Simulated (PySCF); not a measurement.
CH3BCl2, SMILES `CB(Cl)Cl`.

PySCF calculation, B3LYP/def2-SVPD, gas phase; geometry: GFN2-xTB. No frequency check shows the geometry to be a minimum. GFN2-xTB bond lengths at metals and heavier atoms can be off by up to 0.1 Å and shapes distorted, which carries into these values.

Geometry (Å), atoms numbered from 1:

```
C1      -0.0294    1.8857    0.0003
B2       0.0015    0.3052    0.0003
Cl3      1.4841   -0.5625   -0.0001
Cl4     -1.4642   -0.5963   -0.0000
H5      -0.5595    2.2657   -0.8730
H6       0.9623    2.3287    0.0061
H7      -0.5709    2.2662    0.8643
```

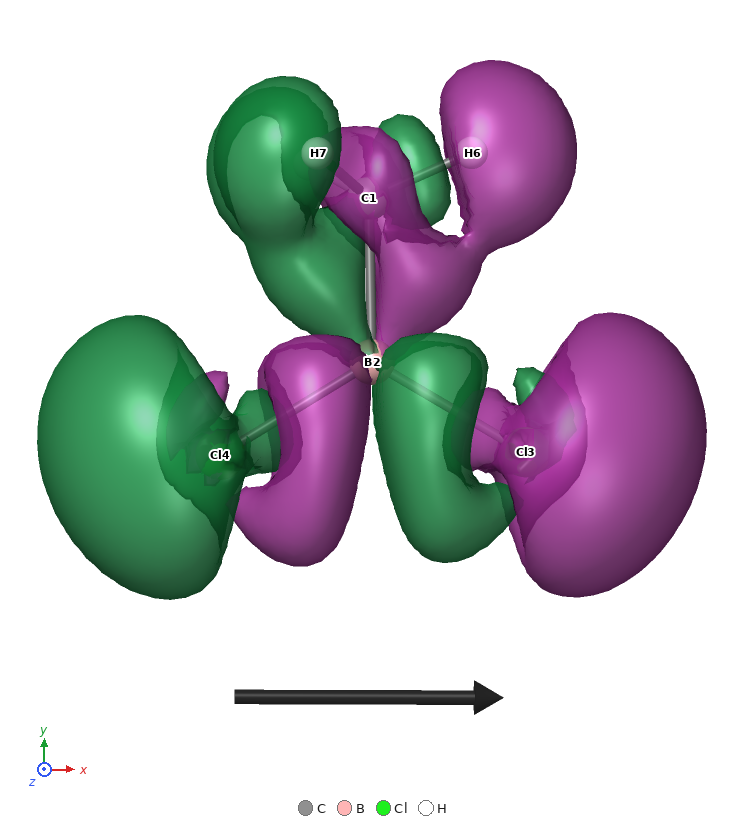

Change of the electron density in a uniform field of 0.21 V/Å along +x (arrow), surfaces at ±0.001 e/Å³ (green: gain, purple: loss).

**How large is the response?**

The induced dipole is 0.64 D (along the field); α along this axis, from the fields in both directions, is 63 bohr³ (9.4 Å³).

**Which atoms gain and lose the most charge?**

Electrons gather most on Cl4 (Hirshfeld charge changes by −0.020 e) and leave Cl3 most (+0.020 e); 0.053 electrons are displaced in all.

The PySCF run behind this (7 atoms in its input) took 25 s (wall time) on one thread of Arm Neoverse V1. The host was shared, so the time is rough.
